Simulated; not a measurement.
A series of calculations on CH5BClF2N

### Relaxation

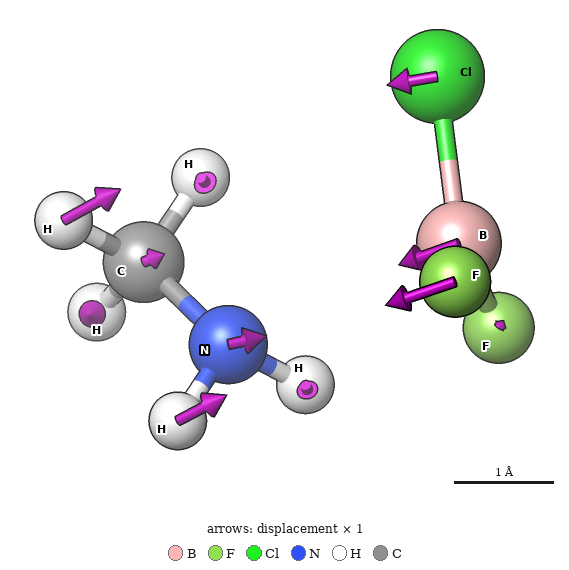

A relaxation of CH₅BClF₂N. The starting structure is drawn; purple arrows show the displacements, at their true length. The two geometries are superimposed by the best rigid fit.

A ball-and-stick model, seen from a free direction.

The run was meant to prepare an end point of a later path (reaction) calculation, from a guessed geometry; whether the relaxed structure still is that end point isn't judged here.

The calculation used RKS PBE-D4/def2-SVP. Settings: no spin polarisation; force threshold 0.03 eV/Å; at most 50 steps.

Question: What happened in the run?

Answer: An F atom moves most after the best rigid fit: 0.79 Å. By element the largest moves are F 0.79 Å, H 0.72 Å, B 0.71 Å, Cl 0.54 Å, N 0.42 Å, C 0.26 Å. Near-neighbour distances that change, for instance: B–N 2.734 → 1.689 Å, B–Cl 1.764 → 1.848 Å, B–F 1.325 → 1.380 Å, C–N 1.457 → 1.479 Å. New bonds form, among them: B–N (2.73 → 1.69 Å). Among the angles between lasting bonds that change: F–B–Cl 119.7° → 113.4°, F–B–F 119.2° → 113.7°, N–C–H 115.5° → 111.0°. Over 9 geometry steps the energy falls by 0.916 eV. The largest force component goes from 0.79 to 0.027 eV/Å.

### Relaxation

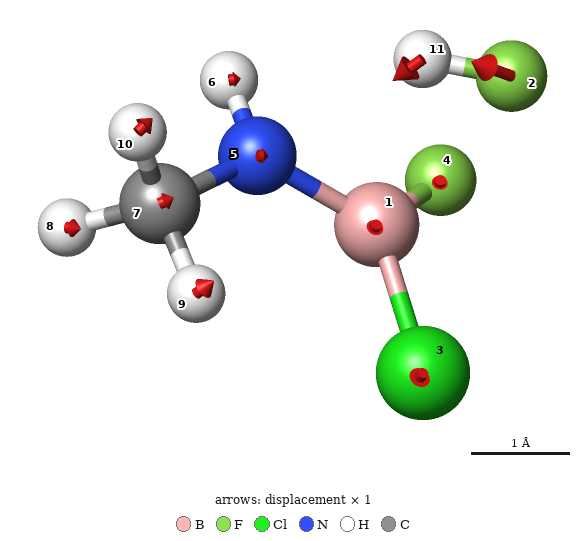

This is a relaxation of CH₅BClF₂N. The starting structure is drawn; red arrows show the displacements, at their true length. The two geometries are superimposed by the best rigid fit.

The picture is a ball-and-stick view, seen from a free direction.

The run was meant to prepare an end point of a later path (reaction) calculation, from a guessed geometry; whether the relaxed structure still is that end point isn't judged here.

All numbers below come from an electronic-structure code, RKS PBE-D4/def2-SVP.

Input file:
```yaml
crystal:
  periodic: [false, false, false]
  atoms:
    - { symbol: B, position_ang: [0.267476, -0.578733, -0.183092] }
    - { symbol: F, position_ang: [-0.647333, 0.823767, 1.708431] }
    - { symbol: Cl, position_ang: [1.65373, 0.448555, -0.576332] }
    - { symbol: F, position_ang: [-0.889851, -0.423368, -0.825857] }
    - { symbol: "N", position_ang: [0.416844, -1.724848, 0.747331] }
    - { symbol: H, position_ang: [-0.383035, -2.362354, 0.78762] }
    - { symbol: C, position_ang: [1.656343, -2.235298, 1.303903] }
    - { symbol: H, position_ang: [1.929216, -3.225139, 0.872904] }
    - { symbol: H, position_ang: [2.47654, -1.527261, 1.069729] }
    - { symbol: H, position_ang: [1.608716, -2.348486, 2.412006] }
    - { symbol: H, position_ang: [-0.404247, -0.033635, 1.985056] }
basis:
  gaussian: { orbitals: def2-SVP }
hamiltonian:
  xc: pbe
  dispersion: d4
relax:
  f_tol: 0.03
  max_steps: 50
```

Run as
```bash
dft run input.yaml --threads 4 --pin off --max-ram 5120MiB --backend cpu --events-out ev --progress --plain --runs-dir out
```

> Which element moves most?

Fluorine: up to 0.60 Å, against 0.40 Å for hydrogen.

> What did the optimiser do to the structure, and how much energy did it gain?

The atom that moves furthest after the best rigid fit is F2 (0.60 Å). Largest moves by element: F 0.60 Å, H 0.40 Å, Cl 0.25 Å, C 0.16 Å, B 0.16 Å, N 0.12 Å. Among the contacts that change: B1–N5 1.484 → 1.423 Å, F2–H11 0.933 → 0.954 Å, N5–C7 1.451 → 1.460 Å, C7–H10 1.115 → 1.109 Å. The energy falls by 4.36 kcal/mol in 10 geometry steps. The largest force component goes from 1.7 to 0.03 eV/Å. Cost: 16 s on 4 threads of Arm Neoverse V1, with other jobs on the host, peak memory 0.19 GiB.

Limits of the set-up: the start holds two separate molecules, 2.3 Å apart at their closest, whose relative position is a soft coordinate.

### Path

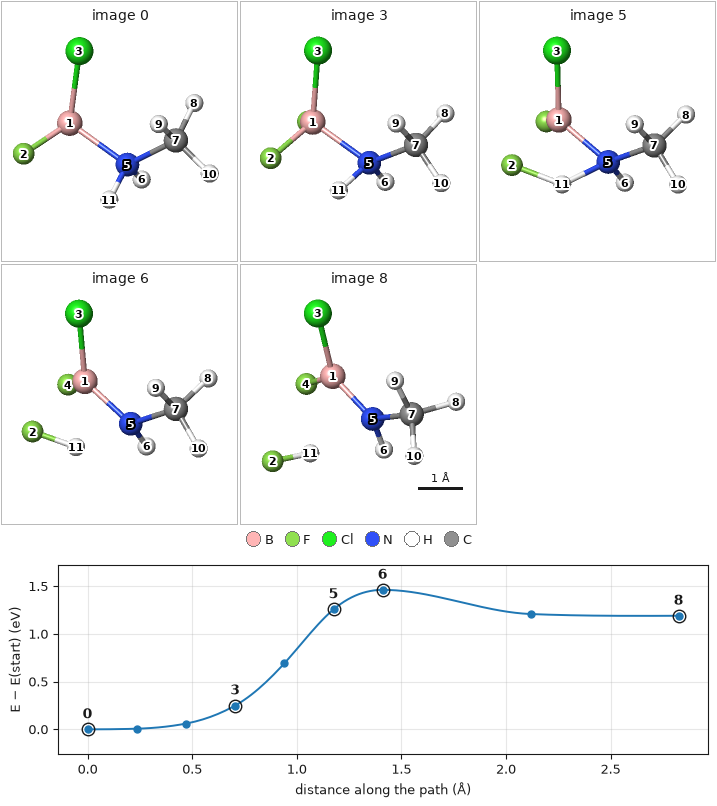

NEB run on CH5BClF2N. Images are numbered from 0 (start) to 8 (end). Style: ball-and-stick. Shown at a tilt.

Computed with RKS PBE-D4/def2-SVP. Settings: 7 movable images; climbing image; force threshold 0.05 eV/Å; iteration limit 60; starting path through a guess of the saddle point.

**Read off the barrier and say what moves.**

Forward barrier 1.46 eV, backward barrier 0.27 eV, with image 6 at the top; the reaction energy is +1.19 eV. Breaking: B1–F2 (1.38 → 1.88 at the top → 2.84 Å), N5–H11 (1.03 → 1.45 at the top → 1.80 Å). Forming: F2–H11 (2.27 → 1.07 at the top → 0.95 Å). The band converged in 22 iterations, with a climbing image at the top. At the top, the vibrational analysis gives one imaginary mode (493i cm⁻¹), as a transition state must have.
